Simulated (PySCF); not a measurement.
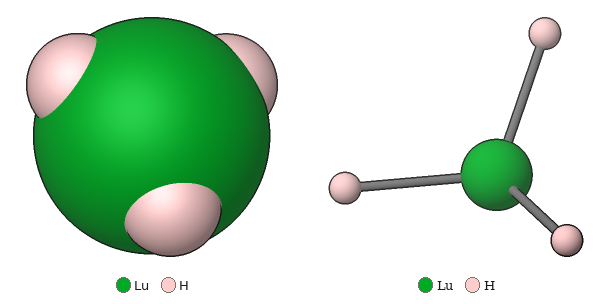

Two views of one molecule.

The species is neutral and a spin singlet.

Question: Give the formula.

Answer: LuH₃, 4 atoms: 1 lutetium and 3 hydrogen.

Question: Count the bonded pairs by element.

Answer: 3 Lu–H. Sticks follow a distance rule.

Question: How many sets of symmetry-equivalent atoms are there?

Answer: 2: 1 Lu, 3 H.

Question: Give the symmetry (Schoenflies symbol).

Answer: C3v.

More results for the same structure follow; atom numbers are the same in all pictures, views and colours differ. Computed geometry: BP86/def2-TZVP with core potentials optimisation.

Electronic properties

Level of theory: RKS-based BP86, Lu def2-TZVP with ECP28, H def2-TZVP; scalar-relativistic core potentials; density fitting (PySCF 2.14.0).

Question: Give the dipole moment at this level.

Answer: 3.50 D.

Question: Give the HOMO–LUMO gap at this level.

Answer: 3.16 eV.

Question: Give the ideal-gas entropy at 298 K (rigid rotor, harmonic) at this level.

Answer: 248.6 J/(mol K).

Question: Give the harmonic zero-point energy at this level.

Answer: 35.3 kJ/mol.

Vibrations

Harmonic vibrations computed with RKS-based BP86, Lu def2-TZVP with ECP28, H def2-TZVP; scalar-relativistic core potentials; density fitting (PySCF 2.14.0) at a stationary point of the same level.

Question: How many vibrational modes are there, and where do they lie?

Answer: 6 modes: 265, 576, 576, 1476, 1476, 1532 cm⁻¹.

Charges

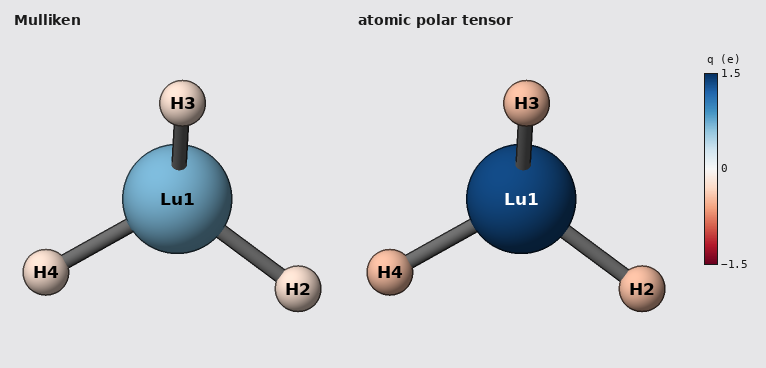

Atomic charges of one calculation by 2 schemes, on one colour scale. Level of theory: BP86/def2-TZVP, core potentials on Lu (PySCF 2.14.0).

Question: Which scheme gives the most polar picture (largest mean size of the charges)?

Answer: The atomic polar tensor charges are the largest in size here.

List the charges (e), one line for each set of equivalent atoms.

```csv
atom,Mulliken,atomic polar tensor
Lu1,0.68,1.36
"H2, H3, H4",−0.23,−0.45
```

Thermal motion

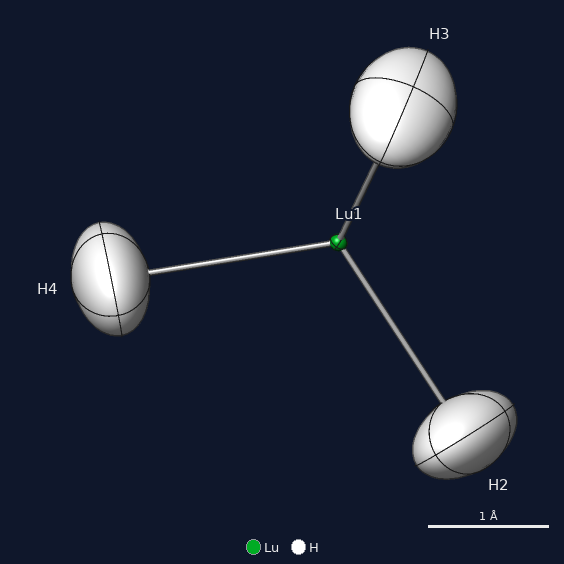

Displacement ellipsoids at the 50 % level, enlarged 2 times, from the internal vibrations of the free molecule (harmonic, no overall translation or rotation; no half-axis is drawn under 0.075 Å). Vibrations computed with RKS-based BP86, Lu def2-TZVP with ECP28, H def2-TZVP; scalar-relativistic core potentials; density fitting (PySCF 2.14.0). Temperature: 298 K.

Question: Which atom moves most?

Answer: H2, H3, H4, with U_eq = 0.0232 Å².

Question: Does H4 move more along its bond or across it?

Answer: Across it: the root-mean-square amplitude is 0.106 Å along the bond and up to 0.195 Å across, since bending and torsion are softer than stretching.

Give the displacement parameters, one line for each set of equivalent atoms.

```
      atom  U_eq (Å²)   rms amplitudes (Å)
       Lu1  < 0.00001  0.001, 0.001, 0.003
H2, H3, H4     0.0232  0.106, 0.143, 0.195
```

Mulliken values depend strongly on the basis set and can even reverse the polarity of a bond. The search tried a few shapes and spins; others may lie lower.

The PySCF run behind this (4 atoms in its input) took 19 s of wall time on 4 threads (processor not recorded).
